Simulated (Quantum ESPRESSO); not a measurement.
TiO

```
CELL_PARAMETERS angstrom
2.70834 0.00000 0.00000
0.00000 2.70834 0.00000
0.00000 0.00000 2.70834
ATOMIC_POSITIONS crystal
Ti 0.00000 0.00000 0.00000
O 0.50000 0.50000 0.50000
```

Space group Pm-3m; a generated structure, not necessarily the stable one; built by placing these elements on a known structure type; spin-polarised.

Method: Quantum ESPRESSO Kohn-Sham DFT of a periodic cell, PBEsol, DFT+U, GBRV 1.5 PBEsol (Quantum ESPRESSO 7.5).

In a pseudopotential calculation such maps are meaningful between the atoms, not at the nuclei.

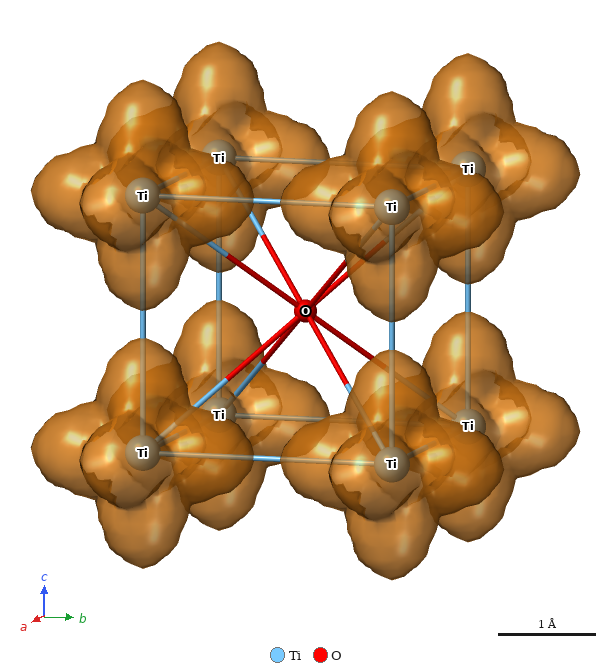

Figure 1. Isosurfaces of the magnetisation density (up minus down) at +0.15 (orange) and −0.15 e/Å³ (purple), seen slightly off an axis. Sticks mark near contacts.

Describe the spin distribution.

Answer. The spin density sits on Ti: +1.3 μB in one cell of 2 atoms: parallel moments, as they must be, since the calculation's own cell holds one magnetic site. The cell of the calculation (2 atoms) carries 1.8 μB of net spin moment. Only one sign reaches the isovalue.

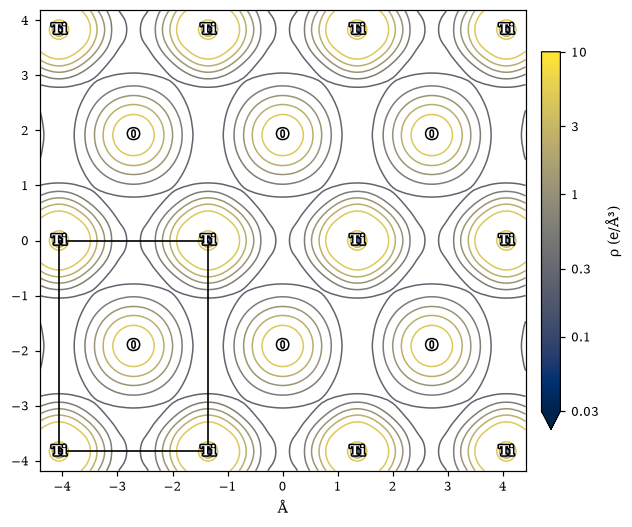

Figure 2. Valence charge density (pseudo) on the (011̄) plane of the conventional cell.

Interpret the plot.

Answer. The plane passes through Ti and O nuclei. Ti–O (2.35 Å): ρ is about 0.27 e/Å³ halfway. Ti–Ti (2.71 Å): ρ is about 0.2 e/Å³ halfway. Between the atoms the lowest density in this plane is 0.15 e/Å³.

Time and hardware: the PBEsol+U single point behind this (2 atoms in its input) took 13 s of wall time on one thread of Intel Xeon Platinum 8488C (Sapphire Rapids). The host was shared, so the time is rough.
